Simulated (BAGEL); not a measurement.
# singlet C2H6Al− at 6 levels

Wanted: a comparison of 6 runs (HF/STO-3G, HF/def2-SVPD, B3LYP/6-31G*, B3LYP/def2-SVPD, PBE0/def2-SVPD, RI-MP2/def2-SVPD) of singlet C2H6Al−. 

The calculation is run with BAGEL 1.2.2.

2 further runs of the same task are left out: 1 that didn't finish, 1 set aside as unsound or not needed.

### 1 The structure to begin with

C2H6Al−: 9 atoms, total charge -1, spin state singlet. SMILES of the parent species: `[CH3][Al][CH3]`. The coordinates come from a PBE0-D4/def2-TZVP relaxation. That shape belongs to the parent species and isn't relaxed for this state.

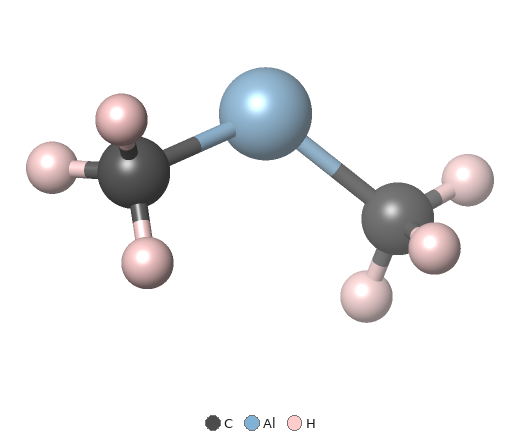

The structure, seen from a chosen angle (carbon dark grey, aluminium light blue, hydrogen pink).

### 2 A single-point energy at HF/STO-3G (density fitting with qzvpp-jkfit) (run 1)

The input, calc.json:

```json
{ "bagel" : [

{
  "title" : "molecule",
  "basis" : "sto-3g",
  "df_basis" : "qzvpp-jkfit",
  "angstrom" : true,
  "geometry" : [
    { "atom" : "C", "xyz" : [      -0.810700,       1.130600,      -0.941500 ] },
    { "atom" : "Al", "xyz" : [       0.731000,       0.705500,       0.211900 ] },
    { "atom" : "C", "xyz" : [       0.877300,      -1.111400,       0.957800 ] },
    { "atom" : "H", "xyz" : [      -1.467800,       0.264500,      -1.069000 ] },
    { "atom" : "H", "xyz" : [      -0.481900,       1.460900,      -1.931900 ] },
    { "atom" : "H", "xyz" : [      -1.401500,       1.950000,      -0.519700 ] },
    { "atom" : "H", "xyz" : [       0.915300,      -1.838200,       0.137400 ] },
    { "atom" : "H", "xyz" : [      -0.021800,      -1.337900,       1.543500 ] },
    { "atom" : "H", "xyz" : [       1.748700,      -1.270300,       1.594400 ] }
  ]
},

{ "title" : "hf", "charge" : -1 },

{ "title" : "print", "file" : "orbitals.molden", "orbitals" : true }

]}
```

Launch:

```
BAGEL_NUM_THREADS=1 BAGEL calc.json > calc.out
```

The program printed:

```text
* using 1 threads per process

  ===============================================================
  ===============================================================

  *** Geometry ***

  { "atom" : "C", "xyz" : [     -1.532001,      2.136524,     -1.779177 ] },
  { "atom" : "Al", "xyz" : [      1.381390,      1.333202,      0.400433 ] },
  { "atom" : "C", "xyz" : [      1.657857,     -2.100242,      1.809980 ] },
  { "atom" : "H", "xyz" : [     -2.773740,      0.499833,     -2.020117 ] },
  { "atom" : "H", "xyz" : [     -0.910659,      2.760701,     -3.650762 ] },
  { "atom" : "H", "xyz" : [     -2.648451,      3.684966,     -0.982091 ] },
  { "atom" : "H", "xyz" : [      1.729666,     -3.473695,      0.259648 ] },
  { "atom" : "H", "xyz" : [     -0.041196,     -2.528265,      2.916792 ] },
  { "atom" : "H", "xyz" : [      3.304564,     -2.400519,      3.012979 ] },

  Number of auxiliary basis functions:      386

  Since a DF basis is specified, we compute 2- and 3-index integrals:
    o Being stored without compression. Storage requirement is 0.002 GB

  Number of basis functions:       25
  Number of electrons      :       31

    * METHOD: MOLECULE                             0.10

  *** RHF ***

  === Nuclear Repulsion ===
    88.8574735225

      * DIIS with orbital gradients will be used.

  === RHF iteration (sto-3g) ===
      0       -316.98340222          0.01272155           0.01
      1       -317.02261476          0.00306019           0.01
      2       -317.02527538          0.00077726           0.01
      3       -317.02559953          0.00012472           0.01
      4       -317.02561260          0.00002998           0.01
      5       -317.02561343          0.00000432           0.01
      6       -317.02561344          0.00000053           0.01
      7       -317.02561344          0.00000010           0.01
      8       -317.02561344          0.00000002           0.01
      9       -317.02561344          0.00000000           0.01
    * SCF iteration converged.

    * Permanent dipole moment:
           (    0.344737,     0.340114,     0.102054) a.u.

    * METHOD: HF                                   0.12

    * METHOD: PRINT                                0.00

  ===============================================================
```

Wall time 0.34 s (1 thread of Arm Neoverse V1, shared host).

### 3 A single-point energy at HF/def2-SVPD (density fitting with qzvpp-jkfit) (run 2)

The input, input.json:

```json
{ "bagel" : [

{
  "title" : "molecule",
  "basis" : "def2-svpd.json",
  "df_basis" : "qzvpp-jkfit",
  "angstrom" : "true",
  "geometry" : [
    { "atom" : "C", "xyz" : [      -0.810700,       1.130600,      -0.941500 ] },
    { "atom" : "Al", "xyz" : [       0.731000,       0.705500,       0.211900 ] },
    { "atom" : "C", "xyz" : [       0.877300,      -1.111400,       0.957800 ] },
    { "atom" : "H", "xyz" : [      -1.467800,       0.264500,      -1.069000 ] },
    { "atom" : "H", "xyz" : [      -0.481900,       1.460900,      -1.931900 ] },
    { "atom" : "H", "xyz" : [      -1.401500,       1.950000,      -0.519700 ] },
    { "atom" : "H", "xyz" : [       0.915300,      -1.838200,       0.137400 ] },
    { "atom" : "H", "xyz" : [      -0.021800,      -1.337900,       1.543500 ] },
    { "atom" : "H", "xyz" : [       1.748700,      -1.270300,       1.594400 ] }
  ]
},

{
  "title" : "hf",
  "charge" : -1
},

{
  "title" : "print",
  "file" : "orbitals.molden",
  "orbitals" : "true"
}

]}
```

The basis set def2-SVPD is read from a file made from the Basis Set Exchange's data (not shown).

Launch:

```
BAGEL_NUM_THREADS=1 BAGEL input.json > input.out
```

The program printed:

```text
* using 1 threads per process

  ===============================================================
  ===============================================================

  *** Geometry ***

  { "atom" : "C", "xyz" : [     -1.532001,      2.136524,     -1.779177 ] },
  { "atom" : "Al", "xyz" : [      1.381390,      1.333202,      0.400433 ] },
  { "atom" : "C", "xyz" : [      1.657857,     -2.100242,      1.809980 ] },
  { "atom" : "H", "xyz" : [     -2.773740,      0.499833,     -2.020117 ] },
  { "atom" : "H", "xyz" : [     -0.910659,      2.760701,     -3.650762 ] },
  { "atom" : "H", "xyz" : [     -2.648451,      3.684966,     -0.982091 ] },
  { "atom" : "H", "xyz" : [      1.729666,     -3.473695,      0.259648 ] },
  { "atom" : "H", "xyz" : [     -0.041196,     -2.528265,      2.916792 ] },
  { "atom" : "H", "xyz" : [      3.304564,     -2.400519,      3.012979 ] },

  Number of auxiliary basis functions:      386

  Since a DF basis is specified, we compute 2- and 3-index integrals:
    o Being stored without compression. Storage requirement is 0.039 GB

  Number of basis functions:      112
  Number of electrons      :       31

    * METHOD: MOLECULE                             0.17

  *** RHF ***

  === Nuclear Repulsion ===
    88.8574735225

      * DIIS with orbital gradients will be used.

  === RHF iteration (def2-svpd.json) ===
      0       -320.66310298          0.02108069           0.05
      1       -320.88818100          0.01258737           0.05
      2       -320.96075090          0.00176959           0.05
      3       -320.96571815          0.00033848           0.05
      4       -320.96600212          0.00012029           0.05
      5       -320.96603875          0.00004109           0.05
      6       -320.96604218          0.00000999           0.05
      7       -320.96604241          0.00000283           0.05
      8       -320.96604242          0.00000070           0.05
      9       -320.96604242          0.00000030           0.05
     10       -320.96604242          0.00000011           0.05
     11       -320.96604242          0.00000003           0.05
     12       -320.96604242          0.00000001           0.05
     13       -320.96604242          0.00000000           0.05
    * SCF iteration converged.

    * Permanent dipole moment:
           (    1.642680,     1.639444,     0.479026) a.u.

    * METHOD: HF                                   0.81

    * METHOD: PRINT                                0.03

  ===============================================================
```

Run time: 1.1 s. Hardware: 1 thread of Arm Neoverse V1, shared host; peak memory 0.12 GiB.

Run 3 isn't shown in full; the table further down has it.

### 4 A single-point energy at B3LYP/def2-SVPD (density fitting with qzvpp-jkfit) (run 4)

The input, dft.json:

```json
{ "bagel": [

{
  "title": "molecule",
  "basis": "def2-svpd.json",
  "df_basis": "qzvpp-jkfit",
  "angstrom": true,
  "geometry": [
    { "atom": "C", "xyz": [   -0.810700,    1.130600,   -0.941500 ] },
    { "atom": "Al", "xyz": [    0.731000,    0.705500,    0.211900 ] },
    { "atom": "C", "xyz": [    0.877300,   -1.111400,    0.957800 ] },
    { "atom": "H", "xyz": [   -1.467800,    0.264500,   -1.069000 ] },
    { "atom": "H", "xyz": [   -0.481900,    1.460900,   -1.931900 ] },
    { "atom": "H", "xyz": [   -1.401500,    1.950000,   -0.519700 ] },
    { "atom": "H", "xyz": [    0.915300,   -1.838200,    0.137400 ] },
    { "atom": "H", "xyz": [   -0.021800,   -1.337900,    1.543500 ] },
    { "atom": "H", "xyz": [    1.748700,   -1.270300,    1.594400 ] }
  ]
},
{ "title": "ks", "xc_func": "b3lyp", "charge": -1 },
{ "title": "print", "file": "orbitals.molden", "orbitals": true }

]}
```

The basis set def2-SVPD is read from a file made from the Basis Set Exchange's data (not shown).

Launch:

```
BAGEL_NUM_THREADS=1 BAGEL dft.json > dft.out
```

The program printed:

```text
* using 1 threads per process

  ===============================================================
  ===============================================================

  *** Geometry ***

  { "atom" : "C", "xyz" : [     -1.532001,      2.136524,     -1.779177 ] },
  { "atom" : "Al", "xyz" : [      1.381390,      1.333202,      0.400433 ] },
  { "atom" : "C", "xyz" : [      1.657857,     -2.100242,      1.809980 ] },
  { "atom" : "H", "xyz" : [     -2.773740,      0.499833,     -2.020117 ] },
  { "atom" : "H", "xyz" : [     -0.910659,      2.760701,     -3.650762 ] },
  { "atom" : "H", "xyz" : [     -2.648451,      3.684966,     -0.982091 ] },
  { "atom" : "H", "xyz" : [      1.729666,     -3.473695,      0.259648 ] },
  { "atom" : "H", "xyz" : [     -0.041196,     -2.528265,      2.916792 ] },
  { "atom" : "H", "xyz" : [      3.304564,     -2.400519,      3.012979 ] },

  Number of auxiliary basis functions:      386

  Since a DF basis is specified, we compute 2- and 3-index integrals:
    o Being stored without compression. Storage requirement is 0.039 GB

  Number of basis functions:      112
  Number of electrons      :       31

    * METHOD: MOLECULE                             0.17

  *** Kohn-Sham DFT ***

    * Removing 15407 points whose weight is below 1.00e-10
    * Grid points: 118747

  === Nuclear Repulsion ===
    88.8574735225

       - DIIS with orbital gradients will be used.

  === KS iteration (b3lyp / def2-svpd.json) ===
      0       -301.95634428          0.09559571           0.40
      1       -311.08975375          0.11162461           0.38
      2       -314.24722236          0.09430617           0.38
      3       -321.51884666          0.02689753           0.39
      4       -321.85005388          0.01785969           0.39
      5       -322.11394239          0.00454224           0.38
      6       -322.12540180          0.00185868           0.38
      7       -322.12704211          0.00049878           0.39
      8       -322.12715253          0.00014191           0.38
      9       -322.12715722          0.00011239           0.39
     10       -322.12716321          0.00000598           0.39
     11       -322.12716324          0.00000356           0.39
     12       -322.12716325          0.00000067           0.40
     13       -322.12716325          0.00000022           0.39
     14       -322.12716325          0.00000003           0.39
     15       -322.12716325          0.00000001           0.39
    * SCF iteration converged.

    * Permanent dipole moment:
           (    1.315823,     1.310838,     0.384614) a.u.

    * METHOD: KS                                   6.94

    * METHOD: PRINT                                0.03

  ===============================================================
```

Run time: 7.5 s. Hardware: 1 thread of Arm Neoverse V1, shared host; peak memory 0.58 GiB.

Run 5 isn't shown in full; the table further down has it.

### 5 A single-point energy at RI-MP2/def2-SVPD (density fitting with qzvpp-jkfit) (run 6)

The input, input.json:

```json
{ "bagel" : [

{
  "title" : "molecule",
  "basis" : "def2-svpd.json",
  "df_basis" : "qzvpp-jkfit",
  "angstrom" : true,
  "geometry" : [
    { "atom" : "C", "xyz" : [   -0.810700,    1.130600,   -0.941500 ] },
    { "atom" : "Al", "xyz" : [    0.731000,    0.705500,    0.211900 ] },
    { "atom" : "C", "xyz" : [    0.877300,   -1.111400,    0.957800 ] },
    { "atom" : "H", "xyz" : [   -1.467800,    0.264500,   -1.069000 ] },
    { "atom" : "H", "xyz" : [   -0.481900,    1.460900,   -1.931900 ] },
    { "atom" : "H", "xyz" : [   -1.401500,    1.950000,   -0.519700 ] },
    { "atom" : "H", "xyz" : [    0.915300,   -1.838200,    0.137400 ] },
    { "atom" : "H", "xyz" : [   -0.021800,   -1.337900,    1.543500 ] },
    { "atom" : "H", "xyz" : [    1.748700,   -1.270300,    1.594400 ] }
  ]
},
{ "title" : "hf", "charge" : -1 },
{ "title" : "mp2", "charge" : -1, "ncore" : 7 }

]}
```

The basis set def2-SVPD is read from a file made from the Basis Set Exchange's data (not shown).

Launch:

```
BAGEL_NUM_THREADS=1 BAGEL input.json > input.out
```

The program printed:

```text
* using 1 threads per process

  ===============================================================
  ===============================================================

  *** Geometry ***

  { "atom" : "C", "xyz" : [     -1.532001,      2.136524,     -1.779177 ] },
  { "atom" : "Al", "xyz" : [      1.381390,      1.333202,      0.400433 ] },
  { "atom" : "C", "xyz" : [      1.657857,     -2.100242,      1.809980 ] },
  { "atom" : "H", "xyz" : [     -2.773740,      0.499833,     -2.020117 ] },
  { "atom" : "H", "xyz" : [     -0.910659,      2.760701,     -3.650762 ] },
  { "atom" : "H", "xyz" : [     -2.648451,      3.684966,     -0.982091 ] },
  { "atom" : "H", "xyz" : [      1.729666,     -3.473695,      0.259648 ] },
  { "atom" : "H", "xyz" : [     -0.041196,     -2.528265,      2.916792 ] },
  { "atom" : "H", "xyz" : [      3.304564,     -2.400519,      3.012979 ] },

  Number of auxiliary basis functions:      386

  Since a DF basis is specified, we compute 2- and 3-index integrals:
    o Being stored without compression. Storage requirement is 0.039 GB

  Number of basis functions:      112
  Number of electrons      :       31

    * METHOD: MOLECULE                             0.17

  *** RHF ***

  === Nuclear Repulsion ===
    88.8574735225

      * DIIS with orbital gradients will be used.

  === RHF iteration (def2-svpd.json) ===
      0       -320.66310298          0.02108069           0.05
      1       -320.88818100          0.01258737           0.05
      2       -320.96075090          0.00176959           0.05
      3       -320.96571815          0.00033848           0.05
      4       -320.96600212          0.00012029           0.05
      5       -320.96603875          0.00004109           0.05
      6       -320.96604218          0.00000999           0.05
      7       -320.96604241          0.00000283           0.05
      8       -320.96604242          0.00000070           0.05
      9       -320.96604242          0.00000030           0.05
     10       -320.96604242          0.00000011           0.05
     11       -320.96604242          0.00000003           0.05
     12       -320.96604242          0.00000001           0.05
     13       -320.96604242          0.00000000           0.05
    * SCF iteration converged.

    * Permanent dipole moment:
           (    1.642680,     1.639444,     0.479026) a.u.

    * METHOD: HF                                   0.83

  *** RHF ***

  === Nuclear Repulsion ===
    88.8574735225

      * DIIS with orbital gradients will be used.

  === RHF iteration (def2-svpd.json) ===
      0       -320.96604242          0.00000000           0.05
    * SCF iteration converged.

    * Permanent dipole moment:
           (    1.642680,     1.639444,     0.479026) a.u.

  === DF-MP2 calculation ===

    * freezing 7 orbitals
    * 3-index integral transformation done
    * assembly done

      MP2 correlation energy:   -0.3901173858      0.04

      MP2 total energy:       -321.3561598055

    * METHOD: MP2                                  0.15

  ===============================================================
```

It took 1.3 s on 1 thread of Arm Neoverse V1, shared host; peak memory 0.12 GiB.

### 6 Overview of the runs

```csv
run,level,frozen core orbitals,energy (Eh),HOMO energy (eV),LUMO energy (eV),HOMO–LUMO gap (eV),wall time
1,HF/STO-3G (density fitting with qzvpp-jkfit),–,-317.025613,6.32,18.17,11.84,0.34 s
2,HF/def2-SVPD (density fitting with qzvpp-jkfit),–,-320.966042,-0.33,5.90,6.23,1.1 s
3,"B3LYP/6-31G* (density fitting with qzvpp-jkfit, spherical functions)",–,-322.215599,2.18,4.34,2.16,4.5 s
4,B3LYP/def2-SVPD (density fitting with qzvpp-jkfit),–,-322.127163,1.10,3.67,2.57,7.5 s
5,PBE0/def2-SVPD (density fitting with qzvpp-jkfit),–,-321.881003,1.01,3.80,2.79,8.1 s
6,RI-MP2/def2-SVPD (density fitting with qzvpp-jkfit),7,-321.356160,–,–,–,1.3 s
```

### 7 Results

```
                                          quantity          value
                               run 6: total energy  -321.35616 Eh
run 6: correlation energy (7 core orbitals frozen)     -390.1 mEh
```

In words: Over runs 1, 2, 3, 4, 5 the HOMO–LUMO gap runs from 2.16 eV (B3LYP/6-31G*) to 11.84 eV (HF/STO-3G). The two ends differ in method and basis. The empty levels of an anion lie above zero and hang on the basis. Totals of different functionals can't be ranked against each other. In runs 1, 3, 4, 5 the HOMO lies above zero, so the outermost electron may be held by the basis alone. In run 1 the basis is minimal, so the values are rough. All runs together took 23 s, the longest 8.1 s.
